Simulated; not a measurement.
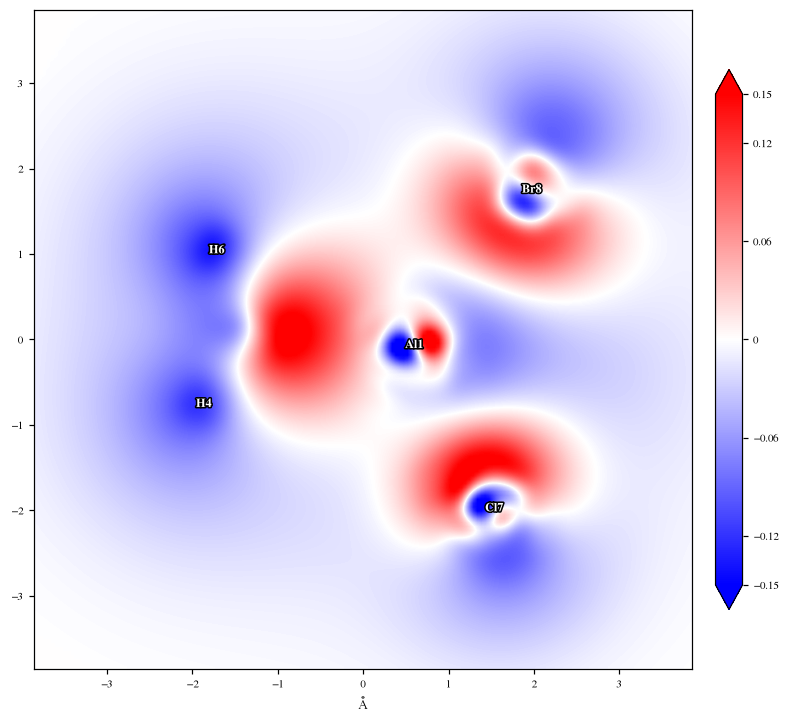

*CH$_{3}$AlBrCl···H$_{2}$. The LUMO on the plane of atoms Cl7, Al1 and Br8 (values in Å⁻³ᐟ²; the overall sign is arbitrary).*

All numbers below come from RKS PBE/def2-SVP.

Input

```
crystal:
  periodic: [false, false, false]
  atoms:
    - { symbol: Al, position_ang: [0.056642, -0.155043, -0.061378] }
    - { symbol: H, position_ang: [-0.040774, -0.25786, 1.506875] }
    - { symbol: C, position_ang: [1.733193, -0.120586, -1.051071] }
    - { symbol: H, position_ang: [2.194728, -1.128463, -1.109727] }
    - { symbol: H, position_ang: [1.580945, 0.252106, -2.083512] }
    - { symbol: H, position_ang: [2.46511, 0.539604, -0.539323] }
    - { symbol: Cl, position_ang: [-1.818952, -0.147476, -1.048091] }
    - { symbol: Br, position_ang: [-0.416831, 3.00049, 1.615477] }
    - { symbol: H, position_ang: [-0.364562, 1.521327, 1.924649] }
basis:
  gaussian: { orbitals: def2-SVP }
hamiltonian:
  xc: pbe
relax:
  f_tol: 0.03
  max_steps: 50
output:
  orbitals: {}
```

Command:

```sh
dft run input.yaml --threads 2 --pin off --max-ram 3072MiB --backend cpu --events-out ev --progress --plain --runs-dir out
```

The fields are those of the run's last geometry, not of the input's.

### Where does this orbital lie, and at what energy?

It lies mainly on Al1 (about 55 %), Br8 (about 15 %), Cl7 (about 10 %) and C3 (about 10 %). Its energy is −1.08 eV.

Timing: the PBE/def2-SVP relaxation behind this (9 atoms in its input) took 47 s of wall time on 2 threads of Arm Neoverse V2, with a peak memory of 0.16 GiB. The host was shared with other jobs. The program was a development build.
